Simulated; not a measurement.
## SiH5ClO: nudged elastic band

System: SiH5ClO.
Method: RKS B3LYP-D4/def2-SVP.

It belongs to a series of runs on one base structure; here: band between the two ends.

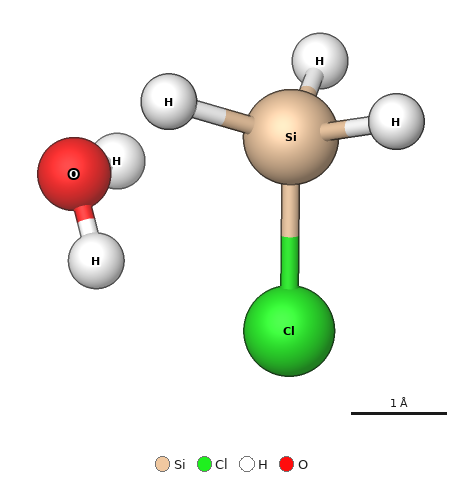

The input geometry (ball-and-stick view, seen at a tilt). Bond lengths as drawn: Cl–Si 2.10 Å, H–O 0.97 Å and H–Si 1.48 to 1.49 Å.

Input file:
```yaml
crystal:
  periodic: [false, false, false]
  atoms:
    - { symbol: Si, position_ang: [0.360141, 0.040576, -0.06094] }
    - { symbol: Cl, position_ang: [0.309289, -0.140777, 2.03053] }
    - { symbol: H, position_ang: [1.803486, 0.04685, -0.427676] }
    - { symbol: H, position_ang: [-0.264369, 1.319975, -0.468305] }
    - { symbol: H, position_ang: [-0.287259, -1.144055, -0.675021] }
    - { symbol: O, position_ang: [-2.603072, 0.030072, 0.745739] }
    - { symbol: H, position_ang: [-2.816344, -0.913741, 0.722542] }
    - { symbol: H, position_ang: [-2.158873, 0.1314, 1.600831] }
basis:
  gaussian: { orbitals: def2-SVP }
hamiltonian:
  xc: b3lyp
  dispersion: d4
neb:
  order_check: false
  images: 5
  f_tol: 0.05
  max_iterations: 60
  final_atoms:
    - { symbol: Si, position_ang: [-0.29269369, -0.09779359, -0.50508278] }
    - { symbol: Cl, position_ang: [-0.71149958, 0.83899922, 3.19378368] }
    - { symbol: H, position_ang: [0.89416372, -0.89513096, -0.08544415] }
    - { symbol: H, position_ang: [-0.02817711, 1.35453341, -0.3794002] }
    - { symbol: H, position_ang: [-0.6331045, -0.4501864, -1.91442392] }
    - { symbol: O, position_ang: [-1.61927236, -0.40147444, 0.4990813] }
    - { symbol: H, position_ang: [-1.96708283, -1.30239235, 0.51662146] }
    - { symbol: H, position_ang: [-1.29933465, 0.3237451, 2.14256461] }
  initial_path:
    images:
      - { positions_ang: [[0.360141, 0.040576, -0.06094], [0.309289, -0.140777, 2.03053], [1.803486, 0.04685, -0.427676], [-0.264369, 1.319975, -0.468305], [-0.287259, -1.144055, -0.675021], [-2.603072, 0.030072, 0.745739], [-2.816344, -0.913741, 0.722542], [-2.158873, 0.1314, 1.600831]] }
      - { positions_ang: [[0.24198781, 0.02880707, -0.03715337], [0.19599863, -0.09251055, 2.18373814], [1.66546013, 0.03635087, -0.43698118], [-0.40402598, 1.2773062, -0.4739739], [-0.41360472, -1.15962675, -0.61210085], [-2.36278079, 0.01722384, 0.69954984], [-2.68235208, -0.82308217, 0.49093117], [-1.897684, 0.0858315, 1.65369014]] }
      - { positions_ang: [[0.12383461, 0.01703814, -0.01336675], [0.08270827, -0.04424411, 2.33694628], [1.52743427, 0.02585174, -0.44628636], [-0.54368297, 1.2346374, -0.47964279], [-0.53995044, -1.1751985, -0.54918069], [-2.12248958, 0.00437568, 0.65336069], [-2.54836016, -0.73242334, 0.25932034], [-1.63649501, 0.04026299, 1.70654929]] }
      - { positions_ang: [[0.00568142, 0.00526921, 0.01041988], [-0.0305821, 0.00402234, 2.49015442], [1.3894084, 0.01535262, -0.45559154], [-0.68333995, 1.1919686, -0.48531169], [-0.66629616, -1.19077025, -0.48626054], [-1.88219837, -0.00847248, 0.60717153], [-2.41436823, -0.64176452, 0.02770951], [-1.37530601, -0.00530551, 1.75940843]] }
      - { positions_ang: [[-0.09377695, -0.02908506, -0.16141434], [-0.25755459, 0.28234796, 2.7246975], [1.22432684, -0.28814191, -0.33220908], [-0.46495234, 1.24615687, -0.45000786], [-0.65523227, -0.94390897, -0.962315], [-1.79455637, -0.13947314, 0.57114146], [-2.2652731, -0.86197379, 0.19068016], [-1.34998222, 0.10437803, 1.88712716]] }
      - { positions_ang: [[-0.19323532, -0.06343933, -0.33324856], [-0.48452709, 0.56067359, 2.95924059], [1.05924528, -0.59163644, -0.20882661], [-0.24656472, 1.30034514, -0.41470403], [-0.64416839, -0.69704768, -1.43836946], [-1.70691436, -0.27047379, 0.53511138], [-2.11617797, -1.08218307, 0.35365081], [-1.32465844, 0.21406156, 2.01484588]] }
      - { positions_ang: [[-0.29269369, -0.09779359, -0.50508278], [-0.71149958, 0.83899922, 3.19378368], [0.89416372, -0.89513096, -0.08544415], [-0.02817711, 1.35453341, -0.3794002], [-0.6331045, -0.4501864, -1.91442392], [-1.61927236, -0.40147444, 0.4990813], [-1.96708283, -1.30239235, 0.51662146], [-1.29933465, 0.3237451, 2.14256461]] }
```

Launch command:
```bash
dft run input.yaml --threads 1 --pin off --max-ram 2048MiB --backend cpu --events-out ev --progress --plain --runs-dir out
```

What the program printed:
```
Engine: dft, aarch64-unknown-linux-gnu
Functional definition: B3LYP
  parameter a0 = 0.2
  parameter ax = 0.72
  parameter ac = 0.81
  exchange = (1 - a0 - ax)*slater_x + ax*b88_x + a0*exact_x
  correlation = (1 - ac)*vwn_rpa_c + ac*lyp_c
769 factors; integrals over basis functions are off by at most 2.2e-4 eV
mean field evaluation 1: about -22518.7931 eV, gradient 4.8e1 eV
mean field evaluation 2: about -22513.0573 eV, gradient 7.3e1 eV
mean field evaluation 4: about -22522.7536 eV, gradient 1.0e0 eV
mean field evaluation 8: about -22522.7556 eV, gradient 1.5e-2 eV
mean field -22522.75562305 eV, -827.6960026751 hartree, gradient 9.8e-6 eV, S^2 0.000000; 0 other end points of the search recorded, 0 dependent functions left out
the calculation of the forces begins
reference -22522.75584959 eV, -827.6960110002 hartree; 22, 22 occupied and 53, 53 virtual orbitals, 769 factors
771 factors; integrals over basis functions are off by at most 9.5e-4 eV
mean field evaluation 16: about -22511.7341 eV, gradient 7.8e1 eV
mean field -22522.77600542 eV, -827.6967517131 hartree, gradient 3.1e-5 eV, S^2 0.000000; 0 other end points of the search recorded, 0 dependent functions left out
[... from here on the field's lines of each further geometry are left out, up to the last ...]
NEB iter   1: max|band force component| = 3.744e0 eV/Å  barrier→ = 2.9000 eV  barrier← = 2.9026 eV  Δτ_max = 0.2000 Å  (164 SCF iters)
NEB iter   2: max|band force component| = 2.049e0 eV/Å  barrier→ = 1.6800 eV  barrier← = 1.6826 eV  Δτ_max = 0.1945 Å  (133 SCF iters)
NEB iter   3: max|band force component| = 2.538e0 eV/Å  barrier→ = 1.4125 eV  barrier← = 1.4151 eV  Δτ_max = 0.1015 Å  (132 SCF iters)
NEB iter   4: max|band force component| = 6.855e-1 eV/Å  barrier→ = 1.2997 eV  barrier← = 1.3023 eV  Δτ_max = 0.2000 Å  (122 SCF iters)
NEB iter   5: max|band force component| = 1.128e0 eV/Å  barrier→ = 1.1622 eV  barrier← = 1.1648 eV  Δτ_max = 0.0988 Å  (125 SCF iters)
NEB iter   6: max|band force component| = 8.916e-1 eV/Å  barrier→ = 1.0252 eV  barrier← = 1.0279 eV  Δτ_max = 0.1000 Å  (118 SCF iters)
NEB iter   7: max|band force component| = 9.255e-1 eV/Å  barrier→ = 0.8777 eV  barrier← = 0.8804 eV  Δτ_max = 0.0501 Å  (117 SCF iters)
NEB iter   8: max|band force component| = 7.622e-1 eV/Å  barrier→ = 0.8555 eV  barrier← = 0.8581 eV  Δτ_max = 0.0501 Å  (110 SCF iters)
NEB iter   9: max|band force component| = 7.290e-1 eV/Å  barrier→ = 0.8209 eV  barrier← = 0.8235 eV  CI = image 3  Δτ_max = 0.1009 Å  (113 SCF iters)
NEB iter  10: max|band force component| = 5.484e-1 eV/Å  barrier→ = 0.9831 eV  barrier← = 0.9857 eV  CI = image 3  Δτ_max = 0.1984 Å  (116 SCF iters)
NEB iter  11: max|band force component| = 2.896e0 eV/Å  barrier→ = 1.1583 eV  barrier← = 1.1610 eV  CI = image 3  Δτ_max = 0.0940 Å  (123 SCF iters)
NEB iter  12: max|band force component| = 6.742e-1 eV/Å  barrier→ = 1.0430 eV  barrier← = 1.0457 eV  CI = image 3  Δτ_max = 0.0480 Å  (115 SCF iters)
NEB iter  13: max|band force component| = 3.218e-1 eV/Å  barrier→ = 1.0154 eV  barrier← = 1.0181 eV  CI = image 3  Δτ_max = 0.1003 Å  (114 SCF iters)
NEB iter  14: max|band force component| = 2.423e-1 eV/Å  barrier→ = 0.9752 eV  barrier← = 0.9778 eV  CI = image 3  Δτ_max = 0.0995 Å  (112 SCF iters)
NEB iter  15: max|band force component| = 1.531e-1 eV/Å  barrier→ = 0.9473 eV  barrier← = 0.9499 eV  CI = image 3  Δτ_max = 0.0990 Å  (116 SCF iters)
NEB iter  16: max|band force component| = 1.745e-1 eV/Å  barrier→ = 0.9308 eV  barrier← = 0.9334 eV  CI = image 3  Δτ_max = 0.0503 Å  (115 SCF iters)
NEB iter  17: max|band force component| = 9.100e-2 eV/Å  barrier→ = 0.9240 eV  barrier← = 0.9267 eV  CI = image 3  Δτ_max = 0.0500 Å  (114 SCF iters)
NEB iter  18: max|band force component| = 2.391e-1 eV/Å  barrier→ = 0.9198 eV  barrier← = 0.9225 eV  CI = image 3  Δτ_max = 0.0251 Å  (118 SCF iters)
NEB iter  19: max|band force component| = 1.276e-1 eV/Å  barrier→ = 0.9179 eV  barrier← = 0.9206 eV  CI = image 3  Δτ_max = 0.0500 Å  (113 SCF iters)
NEB iter  20: max|band force component| = 1.489e-1 eV/Å  barrier→ = 0.9164 eV  barrier← = 0.9191 eV  CI = image 3  Δτ_max = 0.0498 Å  (116 SCF iters)
NEB iter  21: max|band force component| = 6.651e-2 eV/Å  barrier→ = 0.9156 eV  barrier← = 0.9182 eV  CI = image 3  Δτ_max = 0.0401 Å  (114 SCF iters)
NEB iter  22: max|band force component| = 6.214e-2 eV/Å  barrier→ = 0.9151 eV  barrier← = 0.9178 eV  CI = image 3  Δτ_max = 0.0057 Å  (109 SCF iters)
the calculation of the forces begins
reference -22522.72911151 eV, -827.6950283937 hartree; 22, 22 occupied and 53, 53 virtual orbitals, 771 factors
769 factors; integrals over basis functions are off by at most 8.8e-4 eV
mean field -22521.82179373 eV, -827.6616850804 hartree, gradient 2.1e-5 eV, S^2 0.000000; 1 other end points of the search recorded, 0 dependent functions left out
the calculation of the forces begins
reference -22521.82201416 eV, -827.6616931811 hartree; 22, 22 occupied and 53, 53 virtual orbitals, 769 factors
NEB iter  23: max|band force component| = 3.231e-2 eV/Å  barrier→ = 0.9149 eV  barrier← = 0.9176 eV  CI = image 3  Δτ_max = 0.0000 Å  (222 SCF iters)
```

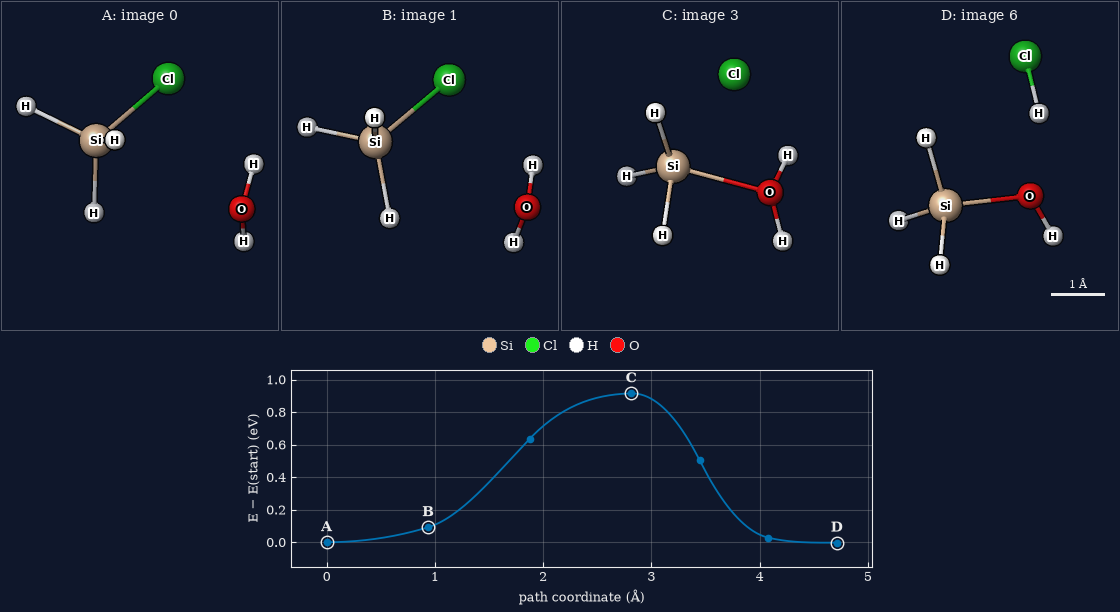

Images of the last band (counted from 0; ball-and-stick, seen at a tilt) above the energy along the path; the line is a cubic interpolation that uses the forces. The highest image is number 3, 0.915 eV above the start and 0.918 eV above the end (the climbing image); the end lies 0.003 eV below the start. The path is 4.71 Å long. The band converged in 23 iterations.

```
Total energy: -22522.05047772 eV, -827.6700890620 hartree
Atom 0 at    -0.195992     0.099298    -0.112951 Å, force     0.030045     0.007864     0.000383 eV/Å
Atom 1 at     0.002558     0.805318     2.246724 Å, force    -0.001074     0.000129    -0.004545 eV/Å
Atom 2 at     1.020414    -0.717464     0.117477 Å, force     0.001936     0.002735    -0.004663 eV/Å
Atom 3 at    -0.072869     1.514771    -0.525381 Å, force    -0.004244    -0.002959     0.002127 eV/Å
Atom 4 at    -0.785100    -0.567730    -1.337872 Å, force    -0.002087    -0.001950     0.000783 eV/Å
Atom 5 at    -1.829431    -0.365494     0.755380 Å, force    -0.017822    -0.025294     0.036633 eV/Å
Atom 6 at    -2.215322    -1.244979     0.603787 Å, force    -0.009302     0.008331    -0.013887 eV/Å
Atom 7 at    -1.581259    -0.153420     1.720535 Å, force     0.002548     0.011145    -0.016831 eV/Å
Dipole moment:    -0.583630    -0.601944    -0.291951 e Å
this run last wrote the band of iteration 23 to [file]
```

The last band as extended XYZ (Å, eV, eV/Å):
```
8
Properties=species:S:1:pos:R:3:forces:R:3 image=0 energy=-22522.96519
Si    0.3601    0.0406   -0.0609   -0.0056   0.0079  -0.0198
Cl    0.3093   -0.1408    2.0305    0.0093  -0.0030   0.0115
H     1.8035    0.0469   -0.4277   -0.0061   0.0000   0.0042
H    -0.2644    1.3200   -0.4683    0.0015  -0.0113   0.0076
H    -0.2873   -1.1441   -0.6750    0.0034   0.0006   0.0011
O    -2.6031    0.0301    0.7457   -0.0103  -0.0284  -0.0069
H    -2.8163   -0.9137    0.7225    0.0060   0.0218  -0.0057
H    -2.1589    0.1314    1.6008    0.0018   0.0123   0.0080
8
Properties=species:S:1:pos:R:3:forces:R:3 image=1 energy=-22522.87295
Si    0.3270    0.1504   -0.0805    0.0658  -0.0018  -0.0104
Cl    0.2119    0.2087    2.0169    0.0257  -0.0827  -0.0165
H     1.7107   -0.3047   -0.3633    0.0953   0.0861  -0.0721
H     0.0890    1.5220   -0.5912   -0.0182  -0.0090  -0.0020
H    -0.6121   -0.8186   -0.6900    0.0415  -0.0589   0.0894
O    -2.6615   -0.1803    0.8526   -0.1006   0.0181   0.0131
H    -2.5838   -1.1253    0.6608   -0.0520   0.0163   0.0108
H    -2.1382   -0.0820    1.6624   -0.0575   0.0319  -0.0123
8
Properties=species:S:1:pos:R:3:forces:R:3 image=2 energy=-22522.32944
Si    0.0883    0.1703   -0.0686    0.2113   0.0887   0.0276
Cl    0.1020    0.5756    2.0593    0.0698  -0.1579  -0.1590
H     1.3699   -0.5731   -0.0937    0.3068   0.1454  -0.1795
H     0.1074    1.5460   -0.6172    0.0997   0.0287  -0.0809
H    -0.7563   -0.6343   -1.0018    0.0076  -0.0684   0.2685
O    -2.2870   -0.2807    0.8193   -0.3382   0.0161   0.0764
H    -2.3624   -1.2312    0.6546   -0.0980  -0.0178   0.0407
H    -1.9189   -0.2023    1.7158   -0.2591  -0.0348   0.0063
8
Properties=species:S:1:pos:R:3:forces:R:3 image=3 energy=-22522.05026
Si   -0.1960    0.0993   -0.1130    0.0300   0.0079   0.0004
Cl    0.0026    0.8053    2.2467   -0.0011   0.0001  -0.0045
H     1.0204   -0.7175    0.1175    0.0019   0.0027  -0.0047
H    -0.0729    1.5148   -0.5254   -0.0042  -0.0030   0.0021
H    -0.7851   -0.5677   -1.3379   -0.0021  -0.0019   0.0008
O    -1.8294   -0.3655    0.7554   -0.0178  -0.0253   0.0366
H    -2.2153   -1.2450    0.6038   -0.0093   0.0083  -0.0139
H    -1.5813   -0.1534    1.7205    0.0025   0.0111  -0.0168
8
Properties=species:S:1:pos:R:3:forces:R:3 image=4 energy=-22522.46211
Si   -0.2990    0.0049   -0.2524   -0.2698  -0.2253  -0.3475
Cl   -0.2135    0.7317    2.5140   -0.3910  -0.0736   0.5179
H     0.9340   -0.7097    0.1778   -0.1955   0.0255   0.0662
H    -0.1045    1.4662   -0.4259   -0.1460  -0.1403   0.1123
H    -0.7136   -0.5749   -1.5461    0.0678  -0.0983  -0.4358
O    -1.7630   -0.3734    0.6392    0.1819  -0.0305  -0.2008
H    -2.1970   -1.2226    0.4692    0.0520   0.0439  -0.1560
H    -1.3005    0.0481    1.8920    0.7006   0.4986   0.4437
8
Properties=species:S:1:pos:R:3:forces:R:3 image=5 energy=-22522.93684
Si   -0.3341   -0.0557   -0.4129   -0.0168  -0.0245  -0.0548
Cl   -0.3749    0.7432    2.9388   -0.0304   0.0121   0.1253
H     0.8694   -0.7324    0.1441   -0.0239  -0.0133  -0.0216
H    -0.1612    1.4158   -0.4096   -0.0202  -0.0216  -0.0078
H    -0.5806   -0.5572   -1.7929    0.0233  -0.0051  -0.0760
O    -1.7215   -0.3839    0.5073    0.0132   0.0016  -0.0303
H    -2.1342   -1.2500    0.3974    0.0158  -0.0035  -0.0052
H    -1.2198    0.1905    2.0955    0.0390   0.0543   0.0705
8
Properties=species:S:1:pos:R:3:forces:R:3 image=6 energy=-22522.96784
Si   -0.2927   -0.0978   -0.5051   -0.0103  -0.0076  -0.0076
Cl   -0.7115    0.8390    3.1938   -0.0041  -0.0010  -0.0059
H     0.8942   -0.8951   -0.0854    0.0013   0.0023   0.0021
H    -0.0282    1.3545   -0.3794    0.0006  -0.0003   0.0008
H    -0.6331   -0.4502   -1.9144    0.0009   0.0039   0.0082
O    -1.6193   -0.4015    0.4991    0.0124   0.0030  -0.0102
H    -1.9671   -1.3024    0.5166   -0.0033   0.0016   0.0048
H    -1.2993    0.3237    2.1426    0.0026  -0.0019   0.0077
```

Key numbers:

```csv
quantity,value
outcome,converged
"highest image above the start",0.915 eV
"highest image above the end",0.918 eV
hardware,"1 thread of Arm Neoverse V1, 24 GiB of memory available, shared host"
wall time,4.3 min
peak memory,0.17 GiB
```

Whether the highest image is a saddle point, and of what order, was not checked.
